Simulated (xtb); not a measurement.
**GFN2-xTB run of C7H8O2 (SMILES Cc1ccc(O)c(O)c1)**

Aim: the vertical ionisation energy of C7H8O2 at GFN2-xTB, from 2 runs. 

The calculation is run with xtb 6.7.1.

4 further runs of the same task are left out: 1 that didn't finish, 3 set aside as unsound or not needed.

### 1 The system as given

C7H8O2: 17 atoms, total charge 0, spin state singlet. As SMILES, `Cc1ccc(O)c(O)c1`. The coordinates come from a GFN2-xTB relaxation. This is one conformer, not always the lowest.

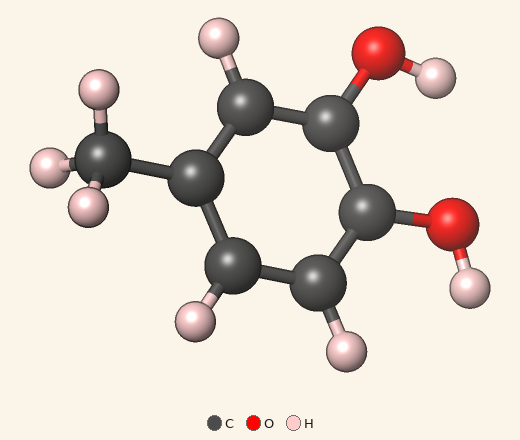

The structure, seen from a chosen angle (carbon dark grey, oxygen red, hydrogen pink).

### 2 Energy and forces at GFN2-xTB

Contents of .CHRG:

```
0
```

Contents of .UHF:

```
0
```

Contents of start.xyz:

```xyz
17

C      2.451230    -0.960630    -0.216780
C      1.073830    -0.374010    -0.138310
C      0.609510     0.483060    -1.124460
C     -0.671470     1.007290    -1.060750
C     -1.504190     0.679590    -0.008040
O     -2.787910     1.166590     0.119320
C     -1.049950    -0.185330     0.994990
O     -1.858030    -0.514290     2.037260
C      0.232530    -0.701370     0.917560
H      3.127110    -0.293680    -0.746740
H      2.422270    -1.908890    -0.754510
H      2.847890    -1.150100     0.777430
H      1.249040     0.748910    -1.952630
H     -1.024850     1.676970    -1.833640
H     -2.978600     1.747090    -0.624220
H     -2.700330    -0.056630     1.911620
H      0.561930    -1.364540     1.701900
```

Run with:

```
$ xtb start.xyz --gfn 2 --grad --json > run.log
```

Log:

```text
* xtb version 6.7.1
[...]
          :  # basis functions                  44          :
[...]
          :  # electrons                        48          :
[...]
          :  Hamiltonian                  GFN2-xTB          :
[...]
          :  net charge                          0          :
          :  unpaired electrons                  0          :
[...]
   *** convergence criteria satisfied after 11 iterations ***
[...]
         ::                     SUMMARY                     ::
         :::::::::::::::::::::::::::::::::::::::::::::::::::::
         :: total energy             -27.198265007028 Eh    ::
         :: gradient norm              0.000726893254 Eh/a0 ::
         :: HOMO-LUMO gap              4.139835032604 eV    ::
         ::.................................................::
         :: SCC energy               -27.577385650224 Eh    ::
         :: -> isotropic ES            0.041437030767 Eh    ::
         :: -> anisotropic ES          0.003512758560 Eh    ::
         :: -> anisotropic XC          0.006113811799 Eh    ::
         :: -> dispersion             -0.012869669543 Eh    ::
         :: repulsion energy           0.379120643195 Eh    ::
         :: add. restraining           0.000000000000 Eh    ::
         :: total charge               0.000000000000 e     ::
         :::::::::::::::::::::::::::::::::::::::::::::::::::::
[...]
        24        2.0000           -0.3679475             -10.0124 (HOMO)
        25                         -0.2158114              -5.8725 (LUMO)
[...]
     #   Z          covCN         q      C6AA      α(0)
     1   6          3.758    -0.110    22.661     6.787
     2   6          2.966     0.010    27.800     8.649
     3   6          2.925    -0.054    29.351     8.885
     4   6          2.916    -0.072    29.798     8.951
     5   6          2.846     0.100    25.776     8.321
     6   8          1.659    -0.416    21.151     6.209
     7   6          2.844     0.127    25.216     8.230
     8   8          1.659    -0.388    20.625     6.131
     9   6          2.925    -0.069    29.714     8.939
    10   1          0.925     0.044     2.395     2.420
    11   1          0.924     0.049     2.333     2.388
    12   1          0.925     0.046     2.367     2.406
    13   1          0.926     0.035     2.517     2.481
    14   1          0.925     0.028     2.611     2.527
[...]
molecular dipole:
                 x           y           z       tot (Debye)
 q only:        0.040       0.292      -0.489
   full:       -0.118       0.542      -0.778       2.430
molecular quadrupole (traceless):
[...]
          | TOTAL ENERGY              -27.198265007028 Eh   |
          | GRADIENT NORM               0.000726893254 Eh/α |
          | HOMO-LUMO GAP               4.139835032604 eV   |
           -------------------------------------------------
[...]
```

Standard error:

```text
normal termination of xtb
```

Wall time 0.043 s (1 thread of Arm Neoverse N1, shared host).

### 3 The doublet cation: a single-point energy at GFN2-xTB

Contents of struc.xyz:

```xyz
17

C      2.451230    -0.960630    -0.216780
C      1.073830    -0.374010    -0.138310
C      0.609510     0.483060    -1.124460
C     -0.671470     1.007290    -1.060750
C     -1.504190     0.679590    -0.008040
O     -2.787910     1.166590     0.119320
C     -1.049950    -0.185330     0.994990
O     -1.858030    -0.514290     2.037260
C      0.232530    -0.701370     0.917560
H      3.127110    -0.293680    -0.746740
H      2.422270    -1.908890    -0.754510
H      2.847890    -1.150100     0.777430
H      1.249040     0.748910    -1.952630
H     -1.024850     1.676970    -1.833640
H     -2.978600     1.747090    -0.624220
H     -2.700330    -0.056630     1.911620
H      0.561930    -1.364540     1.701900
```

Run with:

```
$ xtb struc.xyz --scc --molden --gfn2 --chrg 1 --uhf 1 > struc.out
```

Log, cut to the lines that bear on the results:

```text
* xtb version 6.7.1
[...]
          :  # basis functions                  44          :
[...]
          :  # electrons                        47          :
[...]
          :  Hamiltonian                  GFN2-xTB          :
[...]
          :  net charge                          1          :
          :  unpaired electrons                  1          :
[...]
   *** convergence criteria satisfied after 12 iterations ***
[...]
         ::                     SUMMARY                     ::
         :::::::::::::::::::::::::::::::::::::::::::::::::::::
         :: total energy             -26.724551505694 Eh    ::
         :: gradient norm              0.113985143376 Eh/a0 ::
         :: HOMO-LUMO gap              4.246870888903 eV    ::
         ::.................................................::
         :: SCC energy               -27.103672148889 Eh    ::
         :: -> isotropic ES            0.111171183172 Eh    ::
         :: -> anisotropic ES         -0.011329393168 Eh    ::
         :: -> anisotropic XC          0.009723589854 Eh    ::
         :: -> dispersion             -0.011639858112 Eh    ::
         :: repulsion energy           0.379120643195 Eh    ::
         :: add. restraining           0.000000000000 Eh    ::
         :: total charge               1.000000000000 e     ::
         :::::::::::::::::::::::::::::::::::::::::::::::::::::
[...]
        24        1.0005           -0.5772009             -15.7064 (HOMO)
        25                         -0.4211312             -11.4596 (LUMO)
[...]
molecular dipole:
                 x           y           z       tot (Debye)
 q only:       -0.487       0.421      -0.426
   full:       -0.747       0.699      -0.688       3.133
molecular quadrupole (traceless):
[...]
          | TOTAL ENERGY              -26.724551505694 Eh   |
          | GRADIENT NORM               0.113985143376 Eh/α |
          | HOMO-LUMO GAP               4.246870888903 eV   |
           -------------------------------------------------
[...]
```

Standard error:

```text
normal termination of xtb
```

Wall time 0.047 s (1 thread of Arm Neoverse N1, shared host).

### 4 Summary of results

At GFN2-xTB:

| quantity | value |
| --- | --- |
| singlet C7H8O2: total energy | -27.19827 Eh |
| singlet C7H8O2: dipole moment | 2.43 D |
| singlet C7H8O2: HOMO energy | -10.01 eV |
| singlet C7H8O2: LUMO energy | -5.87 eV |
| singlet C7H8O2: HOMO–LUMO gap | 4.14 eV |
| singlet C7H8O2: dispersion energy | -33.79 kJ/mol |
| singlet C7H8O2: largest force on an atom | 0.019 eV/Å |
| singlet C7H8O2: mean polarisability (D4 model) | 88.3 bohr³ |
| doublet cation: total energy | -26.72455 Eh |
| doublet cation: HOMO energy (partly filled) | -15.71 eV |
| doublet cation: LUMO energy | -11.46 eV |
| doublet cation: dispersion energy | -30.56 kJ/mol |
| doublet cation: mean polarisability (D4 model) | 84.1 bohr³ |
| vertical ionisation energy (to the doublet cation) | 12.890 eV |

**Reading.** The vertical ionisation energy comes to 12.89 eV (1244 kJ/mol). xTB total energies overstate such differences by several eV unless an empirical shift is taken off; none is applied here. Mulliken charges (singlet C7H8O2) run from -0.42 on O6 to +0.32 on H16.
